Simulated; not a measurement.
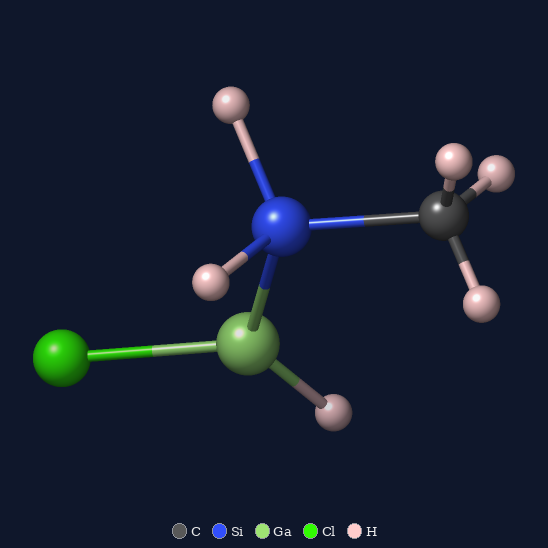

The picture shows a molecular structure as a ball-and-stick model.

Computed geometry: PBE0-D4/def2-TZVP optimisation.

What is the molecular formula?

Answer. CH₆ClGaSi, 10 atoms: 1 carbon, 6 hydrogen, 1 chlorine, 1 gallium and 1 silicon.

Name functional groups in it.

Answer. Among them: Si–H bond.

Count the bonded pairs by element.

Answer. 3 C–H, 2 Si–H, 1 C–Si, 1 Ga–Si, 1 Cl–Ga, 1 Ga–H.

How many atoms are distinct by symmetry?

Answer. 8: 1 C, 1 Si, 1 Ga, 1 Cl, 2 H, 1 H, 2 H, 1 H.

More results for the same structure follow; atom numbers are the same in all pictures, views and colours differ.

## Geometry

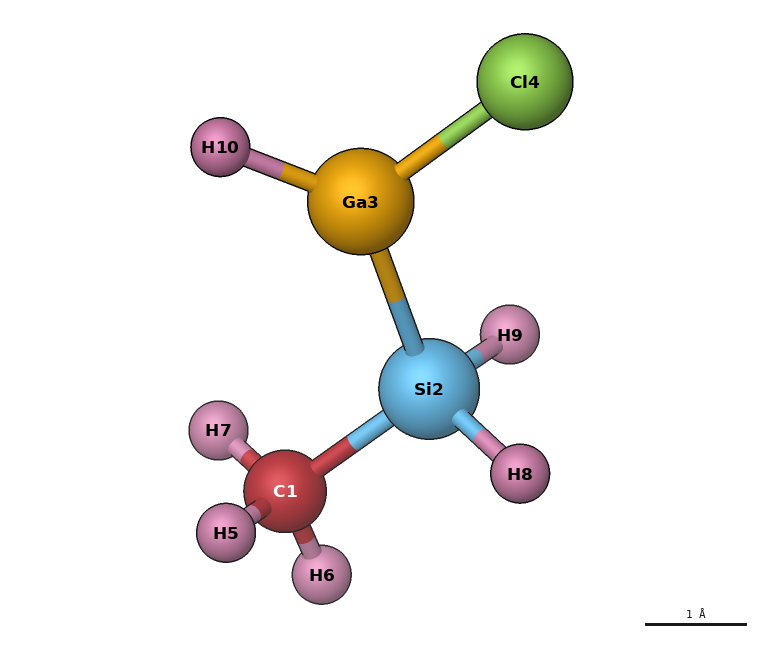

Give the bond lengths.

| bond | length (Å) |
| --- | --- |
| C1–Si2 | 1.877 |
| C1–H5 | 1.092 |
| C1–H6 | 1.092 |
| C1–H7 | 1.092 |
| Si2–Ga3 | 2.407 |
| Si2–H8 | 1.490 |
| Si2–H9 | 1.490 |
| Ga3–Cl4 | 2.165 |
| Ga3–H10 | 1.568 |

## Vibrations

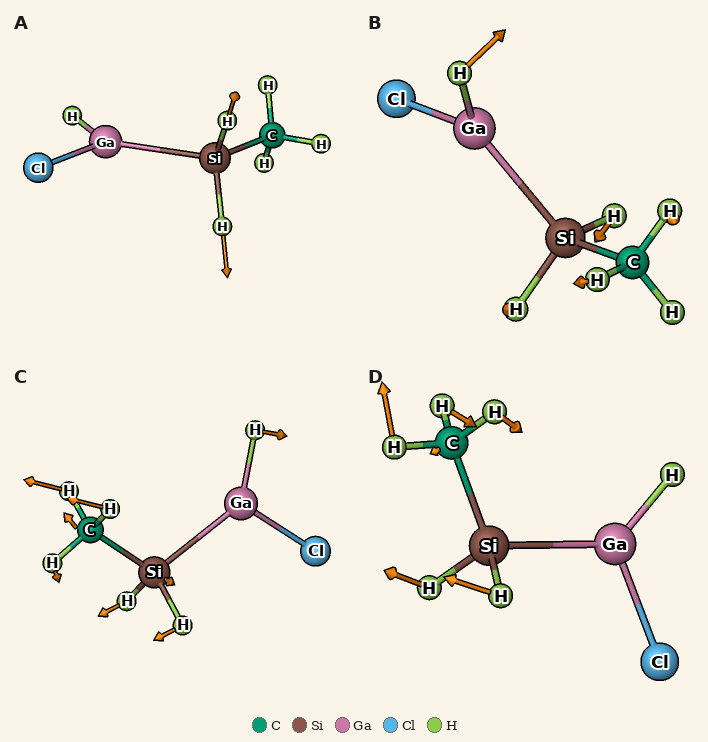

4 normal modes of one molecule or complex, as arrows. Harmonic vibrations computed with RKS PBE0-D4/def2-TZVP at a stationary point of the same level.

Match the panels to the wavenumbers 453 cm⁻¹, 718 cm⁻¹, 872 cm⁻¹, 2200 cm⁻¹.

Answer. A: 2200 cm⁻¹, in-phase stretching of 2 Si–H bonds
B: 453 cm⁻¹
C: 718 cm⁻¹
D: 872 cm⁻¹, angle bending

## Electronic properties

Method: RKS HSE06 (plane-wave form)-D4/def2-TZVPP.

Predict the main results.

- HOMO energy (Kohn–Sham orbital): −7.16 eV
- LUMO energy (Kohn–Sham orbital): −2.34 eV
- HOMO–LUMO gap: 4.83 eV
- dispersion correction: −18.0 kJ/mol

## Charges

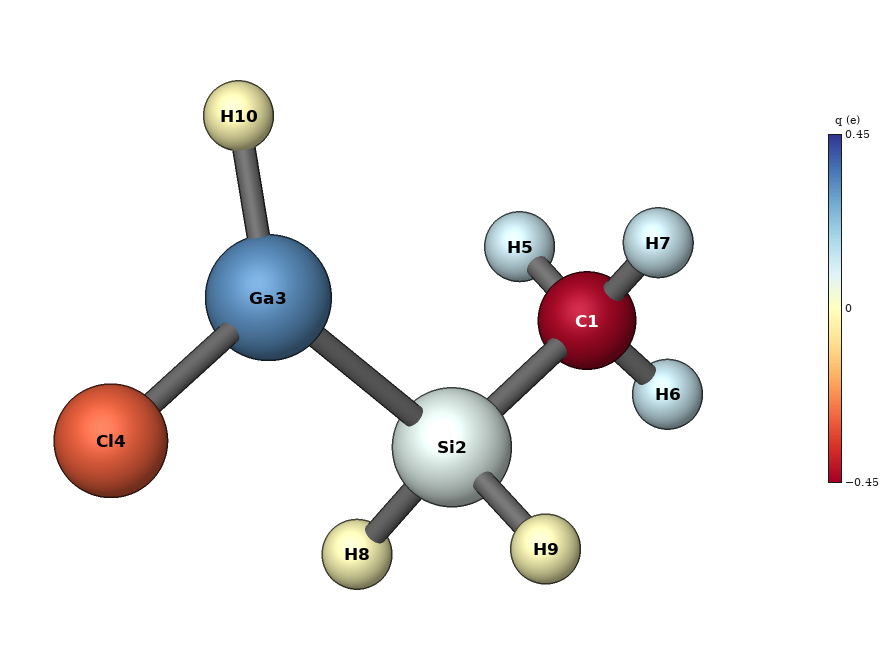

Atoms are coloured by their Mulliken charges. Properties computed with RKS ωB97M-V/def2-TZVPP.

Give the Mulliken charges atom by atom.

```tsv
atom	value (e)
C1	−0.44
Si2	0.08
Ga3	0.31
Cl4	−0.29
H5	0.12
H6	0.13
H7	0.12
H8	−0.01
H9	−0.01
H10	−0.02
```

Mulliken values depend strongly on the basis set and can even reverse the polarity of a bond.

Run times: 4 timed runs behind this (inputs of 10 atoms) took 6.5 s to 4.2 min of wall time each, on 2 threads of Intel Xeon Platinum 8375C. Of these: wB97M-V/def2-TZVPP single point, 21 s; PBE0-D4/def2-TZVP relaxation, 2.1 min; PBE0-D4/def2-TZVP vibrational analysis, 4.2 min. Launch command: `dft run in.yaml --threads 2 --pin off --events-out ev --progress --plain --max-ram 4352MiB`. This isn't a like-for-like benchmark. The hosts were shared, so the times are rough. The program was a development build.
